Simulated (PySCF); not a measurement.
**NMR shielding calculation, with input and output: C3H2F3O (charge −1)**

The run: NMR shielding calculation of C3H2F3O, charge −1, SMILES [O-]CC(F)=C(F)F. Method and program: GIAO PBE0/pcSseg-1 NMR shielding, non-relativistic, gas phase (PySCF 2.14.0).

The geometry comes from this level: GFN2-xTB. Figures and captions count atoms from 1; the log counts them from 0 in places.

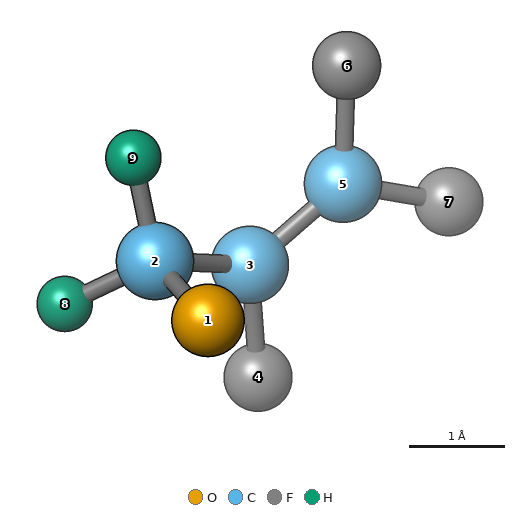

*The structure as given in the input (ball-and-stick view, seen at a tilt; atoms are numbered from 1 in the order of the input).*

Bond lengths as drawn: C–C 1.33 to 1.55 Å, C–F 1.35 to 1.36 Å, C–H 1.13 Å and C–O 1.30 Å.

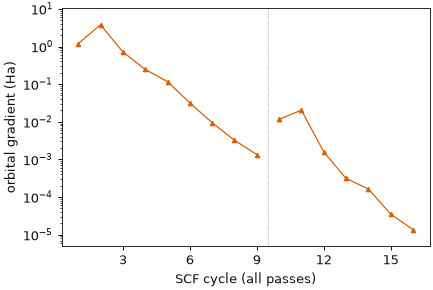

*Convergence of the self-consistent field: orbital gradient against the SCF cycle. The dotted line marks the change from a coarse to the final integration grid.*

The first 9 cycles use a coarse grid, the final grid takes over at cycle 10, and the field converges after 16 cycles in all.

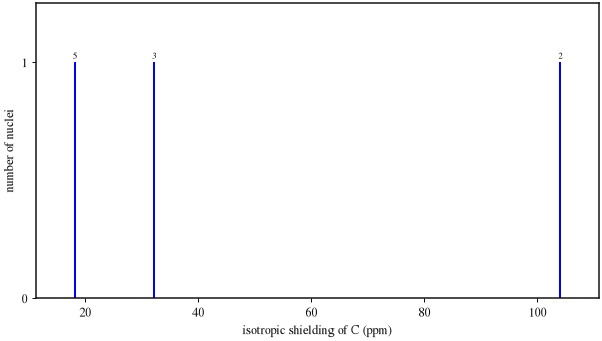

*Isotropic shieldings of the carbon nuclei in this fixed geometry, labelled by atom number; shielding grows to the right, so chemical shift grows to the left.*

The least shielded is C5 (18.2 ppm), the most shielded C2 (104.1 ppm).

These pictures come from the run below.

## Input file
```
{"job": {"kind": "nmr", "xc": "PBE0", "basis": "pcSseg-1", "pop": false}, "charge": -1, "multiplicity": 1}
O     -1.106995     1.580885    -0.458171
C     -1.026040     0.291707    -0.625560
C     -0.060180    -0.235312     0.463678
F     -0.583442    -0.313303     1.719444
C      1.263002    -0.293693     0.372560
F      1.947446    -0.317809    -0.787050
F      2.165278    -0.364681     1.393817
H     -1.989901    -0.285172    -0.491339
H     -0.595607    -0.056628    -1.612559
```

The first line tells a small driver script what to run in PySCF; the rest is the geometry in Å.

Launched with:
```bash
OMP_NUM_THREADS=1 python <driver script> task.json out
```

## The program's output
```
coarse grid: 8848 points
cycle   1  E = -489.3268601070  dE =  1.101e+00  |g| = 1.192e+00  |ddm| = 2.730e+00
cycle   2  E = -483.9481569698  dE =  5.379e+00  |g| = 3.773e+00  |ddm| = 5.115e+00
cycle   3  E = -489.4976196221  dE = -5.549e+00  |g| = 7.192e-01  |ddm| = 5.024e+00
cycle   4  E = -489.5917791442  dE = -9.416e-02  |g| = 2.467e-01  |ddm| = 8.295e-01
cycle   5  E = -489.6000915903  dE = -8.312e-03  |g| = 1.167e-01  |ddm| = 2.577e-01
cycle   6  E = -489.6025234411  dE = -2.432e-03  |g| = 3.184e-02  |ddm| = 1.573e-01
cycle   7  E = -489.6027014967  dE = -1.781e-04  |g| = 9.471e-03  |ddm| = 2.902e-02
cycle   8  E = -489.6027199882  dE = -1.849e-05  |g| = 3.230e-03  |ddm| = 1.138e-02
cycle   9  E = -489.6027220514  dE = -2.063e-06  |g| = 1.352e-03  |ddm| = 3.312e-03
final grid: 90392 points
cycle  10  E = -489.6740035256  dE = -2.250e-05  |g| = 1.157e-02  |ddm| = 1.906e-02
cycle  11  E = -489.6739525140  dE =  5.101e-05  |g| = 2.043e-02  |ddm| = 2.771e-02
cycle  12  E = -489.6740271033  dE = -7.459e-05  |g| = 1.585e-03  |ddm| = 2.080e-02
cycle  13  E = -489.6740276407  dE = -5.374e-07  |g| = 3.123e-04  |ddm| = 2.380e-03
cycle  14  E = -489.6740276520  dE = -1.137e-08  |g| = 1.645e-04  |ddm| = 3.523e-04
cycle  15  E = -489.6740276571  dE = -5.124e-09  |g| = 3.542e-05  |ddm| = 1.371e-04
cycle  16  E = -489.6740276574  dE = -2.588e-10  |g| = 1.369e-05  |ddm| = 3.967e-05
converged SCF energy = -489.6740276574

GIAO shielding tensors (ppm)
atom      isotropic    diamagn.    paramagn.     s11        s22        s33       span
  0 O      216.761     399.105    -182.344     27.465    277.060    345.758    318.292
  1 C      104.059     235.241    -131.182     73.844     80.008    158.325     84.481
  2 C       32.237     253.725    -221.488    -10.212     23.885     83.037     93.249
  3 F      367.040     473.285    -106.245    320.029    367.487    413.604     93.575
  4 C       18.232     249.492    -231.260    -20.888     19.805     55.780     76.667
  5 F      318.103     474.887    -156.783    242.391    326.684    385.236    142.845
  6 F      303.632     473.263    -169.630    255.185    316.540    339.172     83.987
  7 H       24.736      26.445      -1.709     20.633     23.075     30.500      9.867
  8 H       24.596      27.623      -3.027     20.756     23.214     29.818      9.063
```

## Summary

- outcome: converged
- total energy: −489.674028 hartree
- HOMO: 0.16 eV
- LUMO: 5.67 eV
- isotropic shielding, O: 216.8 ppm
- isotropic shielding, C: 18.2 to 104.1 ppm
- isotropic shielding, F: 303.6 to 367.0 ppm
- isotropic shielding, H: 24.6 to 24.7 ppm
- hardware: 1 CPU thread, shared host
- wall time: 8.5 s
- peak memory: 0.65 GiB

## Notes

Settings chosen away from the usual ones: PBE0/pcSseg-1. The highest filled orbital lies above zero: either the extra electron isn't bound at this level, or the self-interaction error of the functional lifts the level.

Hardware: one thread of Intel Xeon Platinum 8488C. The machine was shared with other jobs.
